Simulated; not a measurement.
**TiSiNH8ClO2: nudged elastic band (part 1 of 2)**

System: TiSiNH8ClO2.
Method: RKS PBE/def2-SVP.

It belongs to a series of runs on one base structure; here: band between the two ends.

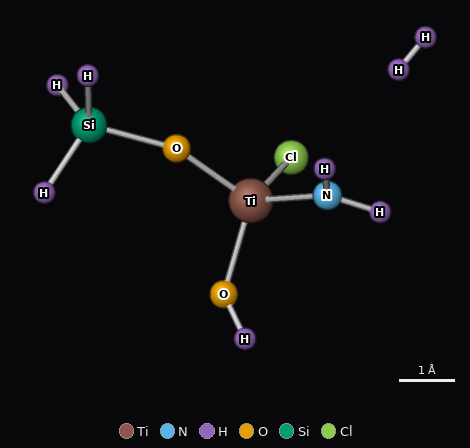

**Figure 1.** The starting structure (ball-and-stick view, seen at a tilt). Sticks mark near contacts.

### Summary

```csv
quantity,value
outcome,converged
"highest image above the start",1.067 eV
"highest image above the end",0.957 eV
hardware,"4 threads of Arm Neoverse V2, 24 GiB of memory available, shared host"
wall time,9.7 min (CPU time 37 min)
peak memory,0.26 GiB
```

### Remarks

Whether the highest image is a saddle point, and of what order, was not checked.

### Input file
```yaml
crystal:
  periodic: [false, false, false]
  atoms:
    - { symbol: Ti, position_ang: [-0.054027, -0.305694, -0.024754] }
    - { symbol: "N", position_ang: [0.03278, -0.003945, 1.823187] }
    - { symbol: H, position_ang: [-0.785463, 0.109005, 2.433504] }
    - { symbol: H, position_ang: [0.885889, -0.067933, 2.389732] }
    - { symbol: O, position_ang: [1.591565, -0.770355, -0.551571] }
    - { symbol: Si, position_ang: [2.931861, -0.882068, -1.567848] }
    - { symbol: H, position_ang: [2.713631, -1.9761, -2.575075] }
    - { symbol: H, position_ang: [3.149787, 0.426811, -2.279155] }
    - { symbol: H, position_ang: [4.140425, -1.205107, -0.733031] }
    - { symbol: O, position_ang: [-0.571776, 1.197616, -0.85919] }
    - { symbol: H, position_ang: [-0.854639, 2.050852, -0.487096] }
    - { symbol: Cl, position_ang: [-1.579931, -1.893965, -0.414178] }
    - { symbol: H, position_ang: [-0.36027, -3.032383, 3.434707] }
    - { symbol: H, position_ang: [-0.335134, -2.477533, 2.900069] }
basis:
  gaussian: { orbitals: def2-SVP }
hamiltonian:
  xc: pbe
neb:
  order_check: false
  images: 7
  f_tol: 0.05
  max_iterations: 60
  final_atoms:
    - { symbol: Ti, position_ang: [-0.19683246, -0.86106125, 0.20972844] }
    - { symbol: "N", position_ang: [0.38509609, -0.38170031, 2.33298746] }
    - { symbol: H, position_ang: [0.93571625, 0.48842387, 2.36208289] }
    - { symbol: H, position_ang: [0.94307109, -1.12967456, 2.76414986] }
    - { symbol: O, position_ang: [1.58465432, -0.86523382, -0.15219673] }
    - { symbol: Si, position_ang: [2.77445849, -0.9215818, -1.33535809] }
    - { symbol: H, position_ang: [2.73749267, -2.23856703, -2.06062391] }
    - { symbol: H, position_ang: [2.5882113, 0.19950202, -2.32404263] }
    - { symbol: H, position_ang: [4.11987805, -0.76030821, -0.67675518] }
    - { symbol: O, position_ang: [-1.10424669, 0.70161439, 0.34554652] }
    - { symbol: H, position_ang: [-1.52876195, 1.12547366, -0.42291671] }
    - { symbol: Cl, position_ang: [-1.08050253, -1.78715902, -1.62521278] }
    - { symbol: H, position_ang: [-0.79734239, -2.15710341, 1.16358377] }
    - { symbol: H, position_ang: [-0.45619425, -0.24342353, 2.90832808] }
  initial_path:
    images:
      - { positions_ang: [[-0.054027, -0.305694, -0.024754], [0.03278, -0.003945, 1.823187], [-0.785463, 0.109005, 2.433504], [0.885889, -0.067933, 2.389732], [1.591565, -0.770355, -0.551571], [2.931861, -0.882068, -1.567848], [2.713631, -1.9761, -2.575075], [3.149787, 0.426811, -2.279155], [4.140425, -1.205107, -0.733031], [-0.571776, 1.197616, -0.85919], [-0.854639, 2.050852, -0.487096], [-1.579931, -1.893965, -0.414178], [-0.36027, -3.032383, 3.434707], [-0.335134, -2.477533, 2.900069]] }
      - { positions_ang: [[-0.04829197, -0.23296592, -0.0003828], [0.04497231, -0.04123815, 1.98642008], [-0.77918251, -0.03958461, 2.58210547], [0.90766192, -0.0213814, 2.5376542], [1.63034218, -0.55621786, -0.57516121], [2.86924222, -0.97052973, -1.44937014], [2.49805063, -2.03181322, -2.38417849], [3.30480515, 0.12208258, -2.19934351], [3.91449658, -1.37060743, -0.52483502], [-0.68264021, 1.28644877, -0.75240979], [-1.13455036, 1.86352226, -0.52144832], [-1.46468692, -1.90512331, -0.50523077], [-0.0705285, -2.71593219, 2.71736677], [-0.08499252, -2.2174588, 2.57811452]] }
      - { positions_ang: [[-0.04255694, -0.16023784, 0.02398841], [0.05716461, -0.0785313, 2.14965316], [-0.77290202, -0.18817421, 2.73070694], [0.92943484, 0.02517019, 2.68557639], [1.66911936, -0.34208071, -0.59875141], [2.80662343, -1.05899147, -1.33089228], [2.28247026, -2.08752644, -2.19328198], [3.45982329, -0.18264583, -2.11953201], [3.68856816, -1.53610786, -0.31663905], [-0.79350442, 1.37528154, -0.64562958], [-1.41446171, 1.67619252, -0.55580064], [-1.34944284, -1.91628162, -0.59628353], [0.21921301, -2.39948138, 2.00002655], [0.16514897, -1.9573846, 2.25616004]] }
      - { positions_ang: [[-0.03682191, -0.08750976, 0.04835961], [0.06935692, -0.11582445, 2.31288624], [-0.76662153, -0.33676382, 2.87930841], [0.95120776, 0.07172179, 2.83349859], [1.70789654, -0.12794357, -0.62234162], [2.74400465, -1.1474532, -1.21241442], [2.06688988, -2.14323965, -2.00238547], [3.61484144, -0.48737425, -2.03972052], [3.46263974, -1.70160829, -0.10844307], [-0.90436863, 1.46411431, -0.53884936], [-1.69437307, 1.48886278, -0.59015295], [-1.23419876, -1.92743993, -0.6873363], [0.50895451, -2.08303057, 1.28268632], [0.41529045, -1.6973104, 1.93420555]] }
      - { positions_ang: [[-0.03108688, -0.01478168, 0.07273081], [0.08154923, -0.1531176, 2.47611931], [-0.76034104, -0.48535342, 3.02790988], [0.97298068, 0.11827339, 2.98142079], [1.74667371, 0.08619358, -0.64593183], [2.68138587, -1.23591494, -1.09393656], [1.85130951, -2.19895287, -1.81148895], [3.76985959, -0.79210266, -1.95990903], [3.23671132, -1.86710872, 0.0997529], [-1.01523284, 1.55294708, -0.43206915], [-1.97428442, 1.30153304, -0.62450527], [-1.11895467, -1.93859824, -0.77838907], [0.79869602, -1.76657977, 0.56534609], [0.66543193, -1.4372362, 1.61225107]] }
      - { positions_ang: [[-0.07252327, -0.22635157, 0.10698022], [0.15743594, -0.21026327, 2.44033635], [-0.33632672, -0.2419091, 2.86145313], [0.96550328, -0.1937136, 2.92710306], [1.70616887, -0.15166327, -0.52249805], [2.70465402, -1.15733165, -1.15429194], [2.0728553, -2.20885641, -1.87377269], [3.47444752, -0.54420149, -2.05094243], [3.457503, -1.59040859, -0.09437412], [-1.0374863, 1.34011391, -0.23766523], [-1.8629038, 1.2575182, -0.57410813], [-1.10934164, -1.90073843, -0.990095], [0.39968641, -1.86421068, 0.71490551], [0.38502539, -1.13878303, 1.93627033]] }
      - { positions_ang: [[-0.11395967, -0.43792146, 0.14122963], [0.23332266, -0.26740895, 2.40455339], [0.08768761, 0.00153522, 2.69499639], [0.95802588, -0.50570059, 2.87278532], [1.66566402, -0.38952012, -0.39906428], [2.72792218, -1.07874837, -1.21464732], [2.29440109, -2.21875995, -1.93605643], [3.17903544, -0.29630032, -2.14197583], [3.67829468, -1.31370846, -0.28850114], [-1.05973976, 1.12728073, -0.04326132], [-1.75152318, 1.21350335, -0.52371099], [-1.0997286, -1.86287863, -1.20180092], [0.00067681, -1.96184159, 0.86446493], [0.10461884, -0.84032986, 2.26028958]] }
      - { positions_ang: [[-0.15539606, -0.64949136, 0.17547904], [0.30920937, -0.32455463, 2.36877042], [0.51170193, 0.24497955, 2.52853964], [0.95054849, -0.81768758, 2.81846759], [1.62515917, -0.62737697, -0.2756305], [2.75119033, -1.00016508, -1.2750027], [2.51594688, -2.22866349, -1.99834017], [2.88362337, -0.04839915, -2.23300923], [3.89908637, -1.03700833, -0.48262816], [-1.08199323, 0.91444756, 0.1511426], [-1.64014257, 1.1694885, -0.47331385], [-1.09011557, -1.82501883, -1.41350685], [-0.39833279, -2.0594725, 1.01402435], [-0.17578771, -0.54187669, 2.58430883]] }
      - { positions_ang: [[-0.19683246, -0.86106125, 0.20972844], [0.38509609, -0.38170031, 2.33298746], [0.93571625, 0.48842387, 2.36208289], [0.94307109, -1.12967456, 2.76414986], [1.58465432, -0.86523382, -0.15219673], [2.77445849, -0.9215818, -1.33535809], [2.73749267, -2.23856703, -2.06062391], [2.5882113, 0.19950202, -2.32404263], [4.11987805, -0.76030821, -0.67675518], [-1.10424669, 0.70161439, 0.34554652], [-1.52876195, 1.12547366, -0.42291671], [-1.08050253, -1.78715902, -1.62521278], [-0.79734239, -2.15710341, 1.16358377], [-0.45619425, -0.24342353, 2.90832808]] }
```

Run as:
```bash
dft run input.yaml --threads 4 --pin off --max-ram 5120MiB --backend cpu --events-out ev --progress --plain --runs-dir out
```

### The program's output
```
Engine: dft, aarch64-unknown-linux-gnu
Functional definition: PBE
  parameter kappa = 0.804
  parameter beta = 0.06672455060314922
  exchange = pbe_x(kappa = kappa, mu = beta*pi^2/3)
  correlation = pbe_c(beta = beta)
1693 factors; their error is unknown
mean field evaluation 1: about -49180.6604 eV, gradient 1.0e2 eV
mean field evaluation 2: about -48742.3531 eV, gradient 4.4e2 eV
mean field evaluation 4: about -49173.0115 eV, gradient 1.2e2 eV
mean field evaluation 8: about -49200.9831 eV, gradient 2.9e-1 eV
mean field -49200.98365588 eV, -1808.1027997289 hartree, gradient 1.5e-5 eV, S^2 0.000000; 0 other end points of the search recorded, 0 dependent functions left out
the calculation of the forces begins
reference -49200.98374996 eV, -1808.1028031865 hartree; 42, 42 occupied and 107, 107 virtual orbitals, 1693 factors
1693 factors; their error is unknown
mean field evaluation 16: about -49176.7483 eV, gradient 9.7e1 eV
mean field -49200.87365185 eV, -1808.0987571556 hartree, gradient 1.4e-5 eV, S^2 0.000000; 0 other end points of the search recorded, 0 dependent functions left out
[... from here on the field's lines of each further geometry are left out, up to the last ...]
NEB iter   1: max|band force component| = 1.940e2 eV/Å  barrier→ = 56.7312 eV  barrier← = 56.6212 eV  Δτ_max = 0.2000 Å  (567 SCF iters)
NEB iter   2: max|band force component| = 5.452e1 eV/Å  barrier→ = 16.7902 eV  barrier← = 16.6801 eV  Δτ_max = 0.2000 Å  (277 SCF iters)
NEB iter   3: max|band force component| = 3.599e1 eV/Å  barrier→ = 8.4845 eV  barrier← = 8.3744 eV  Δτ_max = 0.2000 Å  (265 SCF iters)
NEB iter   4: max|band force component| = 1.698e1 eV/Å  barrier→ = 3.3658 eV  barrier← = 3.2558 eV  Δτ_max = 0.2000 Å  (257 SCF iters)
NEB iter   5: max|band force component| = 9.445e0 eV/Å  barrier→ = 1.5132 eV  barrier← = 1.4032 eV  Δτ_max = 0.2000 Å  (258 SCF iters)
NEB iter   6: max|band force component| = 5.701e0 eV/Å  barrier→ = 0.9155 eV  barrier← = 0.8055 eV  Δτ_max = 0.1988 Å  (247 SCF iters)
NEB iter   7: max|band force component| = 3.738e0 eV/Å  barrier→ = 0.8055 eV  barrier← = 0.6955 eV  Δτ_max = 0.2000 Å  (235 SCF iters)
NEB iter   8: max|band force component| = 1.733e0 eV/Å  barrier→ = 0.6433 eV  barrier← = 0.5333 eV  Δτ_max = 0.2000 Å  (257 SCF iters)
NEB iter   9: max|band force component| = 8.777e-1 eV/Å  barrier→ = 0.7427 eV  barrier← = 0.6327 eV  Δτ_max = 0.1802 Å  (250 SCF iters)
NEB iter  10: max|band force component| = 5.758e-1 eV/Å  barrier→ = 0.6642 eV  barrier← = 0.5542 eV  Δτ_max = 0.1963 Å  (229 SCF iters)
NEB iter  11: max|band force component| = 1.584e0 eV/Å  barrier→ = 0.7083 eV  barrier← = 0.5983 eV  Δτ_max = 0.1049 Å  (245 SCF iters)
NEB iter  12: max|band force component| = 3.768e-1 eV/Å  barrier→ = 0.5459 eV  barrier← = 0.4359 eV  CI = image 4  Δτ_max = 0.2000 Å  (239 SCF iters)
NEB iter  13: max|band force component| = 4.269e-1 eV/Å  barrier→ = 0.5689 eV  barrier← = 0.4589 eV  CI = image 4  Δτ_max = 0.1995 Å  (242 SCF iters)
NEB iter  14: max|band force component| = 7.144e-1 eV/Å  barrier→ = 0.6537 eV  barrier← = 0.5436 eV  CI = image 4  Δτ_max = 0.1997 Å  (233 SCF iters)
NEB iter  15: max|band force component| = 8.582e-1 eV/Å  barrier→ = 0.7464 eV  barrier← = 0.6363 eV  CI = image 4  Δτ_max = 0.2000 Å  (229 SCF iters)
NEB iter  16: max|band force component| = 1.007e0 eV/Å  barrier→ = 0.9510 eV  barrier← = 0.8410 eV  CI = image 4  Δτ_max = 0.2000 Å  (239 SCF iters)
NEB iter  17: max|band force component| = 9.252e-1 eV/Å  barrier→ = 1.0962 eV  barrier← = 0.9862 eV  CI = image 4  Δτ_max = 0.2000 Å  (254 SCF iters)
NEB iter  18: max|band force component| = 7.109e-1 eV/Å  barrier→ = 1.1890 eV  barrier← = 1.0790 eV  CI = image 4  Δτ_max = 0.2000 Å  (248 SCF iters)
NEB iter  19: max|band force component| = 4.842e-1 eV/Å  barrier→ = 1.1970 eV  barrier← = 1.0870 eV  CI = image 4  Δτ_max = 0.1999 Å  (237 SCF iters)
NEB iter  20: max|band force component| = 4.550e-1 eV/Å  barrier→ = 1.1683 eV  barrier← = 1.0583 eV  CI = image 4  Δτ_max = 0.1008 Å  (249 SCF iters)
NEB iter  21: max|band force component| = 3.440e-1 eV/Å  barrier→ = 1.1555 eV  barrier← = 1.0455 eV  CI = image 4  Δτ_max = 0.1009 Å  (237 SCF iters)
NEB iter  22: max|band force component| = 2.933e-1 eV/Å  barrier→ = 1.1438 eV  barrier← = 1.0338 eV  CI = image 4  Δτ_max = 0.1996 Å  (236 SCF iters)
NEB iter  23: max|band force component| = 2.057e-1 eV/Å  barrier→ = 1.1261 eV  barrier← = 1.0161 eV  CI = image 4  Δτ_max = 0.1728 Å  (222 SCF iters)
NEB iter  24: max|band force component| = 1.562e-1 eV/Å  barrier→ = 1.1148 eV  barrier← = 1.0048 eV  CI = image 4  Δτ_max = 0.0861 Å  (233 SCF iters)
NEB iter  25: max|band force component| = 1.400e-1 eV/Å  barrier→ = 1.1068 eV  barrier← = 0.9968 eV  CI = image 4  Δτ_max = 0.0861 Å  (230 SCF iters)
NEB iter  26: max|band force component| = 1.375e-1 eV/Å  barrier→ = 1.1028 eV  barrier← = 0.9928 eV  CI = image 4  Δτ_max = 0.0861 Å  (234 SCF iters)
NEB iter  27: max|band force component| = 1.355e-1 eV/Å  barrier→ = 1.0963 eV  barrier← = 0.9863 eV  CI = image 4  Δτ_max = 0.0860 Å  (233 SCF iters)
NEB iter  28: max|band force component| = 1.226e-1 eV/Å  barrier→ = 1.0900 eV  barrier← = 0.9800 eV  CI = image 4  Δτ_max = 0.0860 Å  (229 SCF iters)
NEB iter  29: max|band force component| = 1.529e-1 eV/Å  barrier→ = 1.0842 eV  barrier← = 0.9742 eV  CI = image 4  Δτ_max = 0.0431 Å  (228 SCF iters)
NEB iter  30: max|band force component| = 1.399e-1 eV/Å  barrier→ = 1.0800 eV  barrier← = 0.9700 eV  CI = image 4  Δτ_max = 0.0431 Å  (225 SCF iters)
NEB iter  31: max|band force component| = 7.827e-2 eV/Å  barrier→ = 1.0763 eV  barrier← = 0.9663 eV  CI = image 4  Δτ_max = 0.0431 Å  (235 SCF iters)
NEB iter  32: max|band force component| = 5.687e-2 eV/Å  barrier→ = 1.0731 eV  barrier← = 0.9631 eV  CI = image 4  Δτ_max = 0.0432 Å  (236 SCF iters)
NEB iter  33: max|band force component| = 8.706e-2 eV/Å  barrier→ = 1.0704 eV  barrier← = 0.9604 eV  CI = image 4  Δτ_max = 0.0215 Å  (232 SCF iters)
NEB iter  34: max|band force component| = 9.025e-2 eV/Å  barrier→ = 1.0691 eV  barrier← = 0.9591 eV  CI = image 4  Δτ_max = 0.0215 Å  (239 SCF iters)
NEB iter  35: max|band force component| = 6.314e-2 eV/Å  barrier→ = 1.0680 eV  barrier← = 0.9580 eV  CI = image 4  Δτ_max = 0.0215 Å  (237 SCF iters)
the calculation of the forces begins
reference -49200.85527314 eV, -1808.0980817504 hartree; 42, 42 occupied and 107, 107 virtual orbitals, 1693 factors
1693 factors; their error is unknown
mean field -49199.91680498 eV, -1808.0635936817 hartree, gradient 2.2e-5 eV, S^2 0.000000; 1 other end points of the search recorded, 0 dependent functions left out
the calculation of the forces begins
reference -49199.91689746 eV, -1808.0635970804 hartree; 42, 42 occupied and 107, 107 virtual orbitals, 1693 factors
NEB iter  36: max|band force component| = 4.389e-2 eV/Å  barrier→ = 1.0669 eV  barrier← = 0.9568 eV  CI = image 4  Δτ_max = 0.0000 Å  (397 SCF iters)
```
